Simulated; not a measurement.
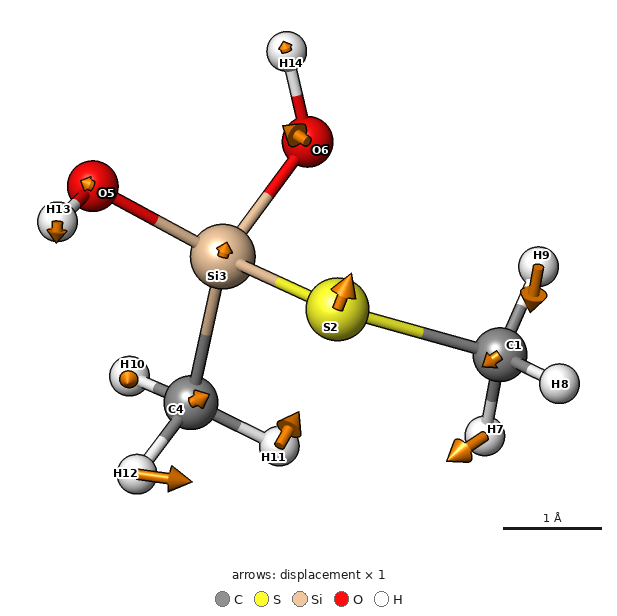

A relaxation of C2H8O2SSi. The starting structure is drawn; orange arrows show the displacements, at their true length. The two geometries are superimposed by the best rigid fit.

The picture is a ball-and-stick view, seen from a free direction.

The run was meant to prepare an end point of a later path (torsion) calculation, from a guessed geometry; whether the relaxed structure still is that end point isn't judged here.

Level of theory: RKS PBE/STO-3G. Set-up: no spin polarisation; force threshold 0.015 eV/Å; at most 40 steps.

> Which element moves most?

Hydrogen: up to 0.59 Å, against 0.42 Å for sulfur.

> What happened in the run?

The largest moves after the best rigid fit, 0.59 Å, are those of H9 and H12. By element the largest moves are H 0.59 Å, S 0.42 Å, O 0.39 Å, C 0.24 Å, Si 0.17 Å. Near-neighbour distances that change, for instance: Si3–O5 1.623 → 1.733 Å, C1–H8 1.042 → 1.106 Å, C4–H10 1.050 → 1.103 Å, S2–Si3 2.123 → 2.167 Å. Bond angles that change, for instance: Si3–O5–H13 116.6° → 103.1°, Si3–O6–H14 112.9° → 103.2°, S2–Si3–O6 106.7° → 115.1°. Among other motions, groups turn about Si3–O6 by about 30°, S2–Si3 by about 25°. Over 21 accepted moves (22 points after the start) the energy falls by 81.0 kJ/mol. Largest force component: 4 eV/Å at the start, 0.011 eV/Å at the end. The line search rejected the trial step at point 8 of the run, counted from 0. The run took 63 s on 1 thread of Intel(R) Xeon(R) Platinum 8488C (Sapphire Rapids), with other jobs on the host, peak memory 0.17 GiB.

Limits of the set-up: STO-3G is a minimal basis, so the numbers are rough.
